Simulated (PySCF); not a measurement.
# C$_{2}$BO (SMILES [C-]#CB=O) (charge −1): what the fields show

| atom | x (Å) | y (Å) | z (Å) |
| --- | --- | --- | --- |
| C | 0.0000 | 0.0000 | -1.9761 |
| C | 0.0000 | 0.0000 | -0.7187 |
| B | 0.0000 | 0.0000 | 0.7315 |
| O | 0.0000 | 0.0000 | 1.9633 |

Geometry: B3LYP-D3(BJ)/def2-SVPD.

All numbers below come from Gaussian-basis quantum chemistry of an isolated molecule with PySCF, energy and nuclear gradient, functional PBE0 (PySCF 2.14.0).

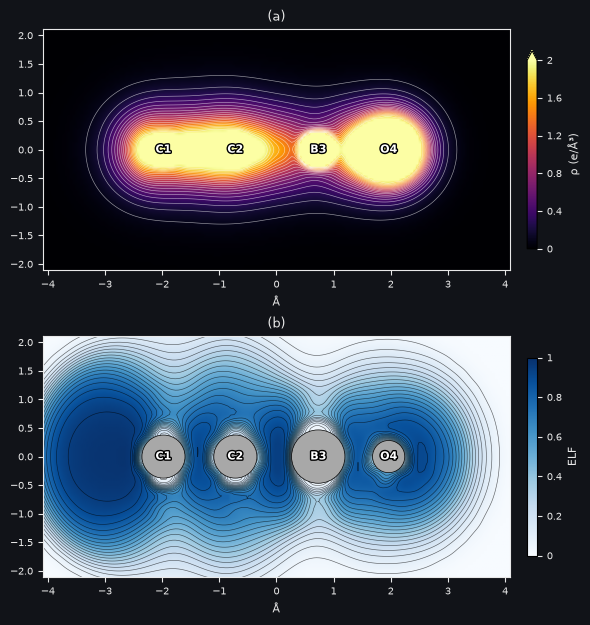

Figure 1. (a) electron density; (b) electron localisation function on a plane that holds the molecular axis. Grey discs cover the atomic cores in the ELF map.

What does the map show?

- The plane passes through C, B and O nuclei.
- B–O (1.23 Å): ρ at the midpoint is about 2.9 e/Å³; the ELF peaks at about 0.85 between the atoms: a short, strongly polar bond.
- C–C (1.26 Å): the density is about 2.7 e/Å³ at the midpoint; the ELF peaks at about 0.90 between the atoms; a multiple bond.
- C–B (1.45 Å): ρ at the midpoint is about 1.6 e/Å³; the ELF peaks at about 0.95 between the atoms: a covalent bond.
- The ELF also peaks beside O4 and C1, away from the bonds: lone-pair regions.

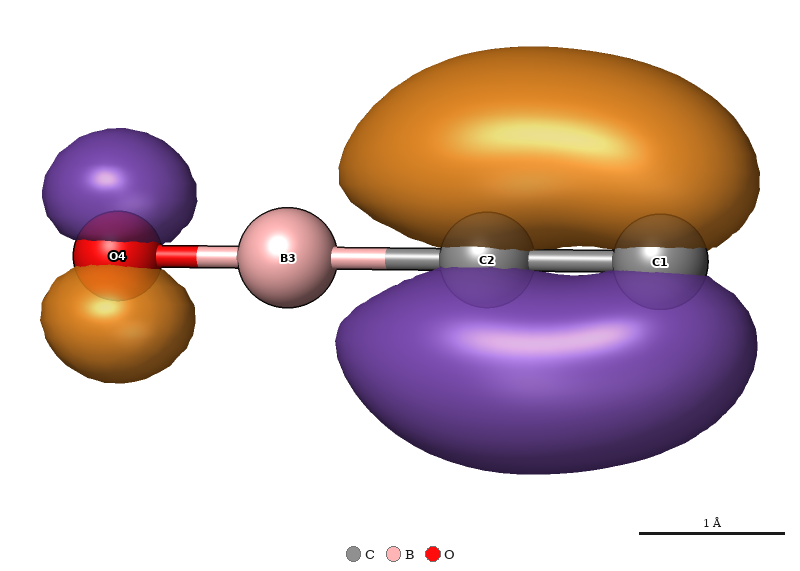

Figure 2. The HOMO−1 at ±0.15 Å⁻³ᐟ² (orange and purple are the two phases), seen from one side.

What is the character of this orbital?

It lies mainly on C2 (about 45 %), C1 (about 35 %) and O4 (about 10 %); π-bonding across C2–C1. It is one of a degenerate set, so its orientation is arbitrary. Its energy is −2.50 eV.

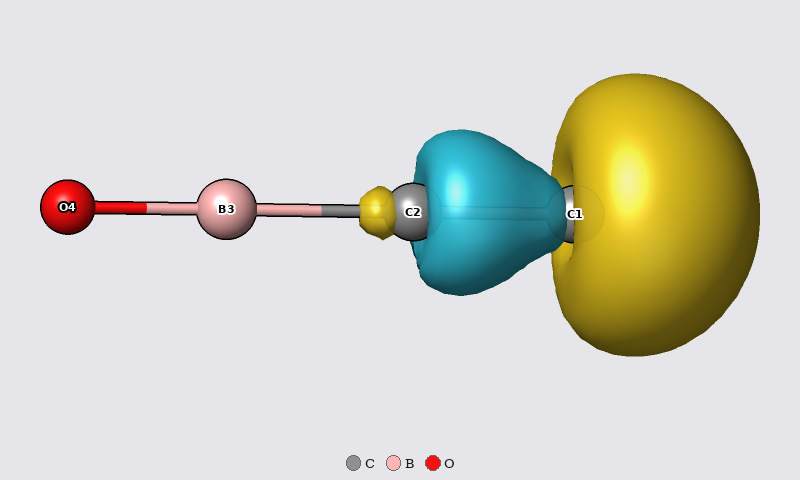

Figure 3. The HOMO at ±0.2 Å⁻³ᐟ² (yellow and cyan are the two phases), seen from one side.

Describe this orbital and give its energy.

By Hirshfeld shares it lies mainly on C1 (about 85 %) and C2 (about 10 %); it is of σ type. Its energy is −2.42 eV.

Run time: the PySCF run behind this (4 atoms in its input) needed 6.6 s of wall time on 2 threads of Intel Xeon at 2.6 GHz (Ice Lake). The host was shared with other jobs.
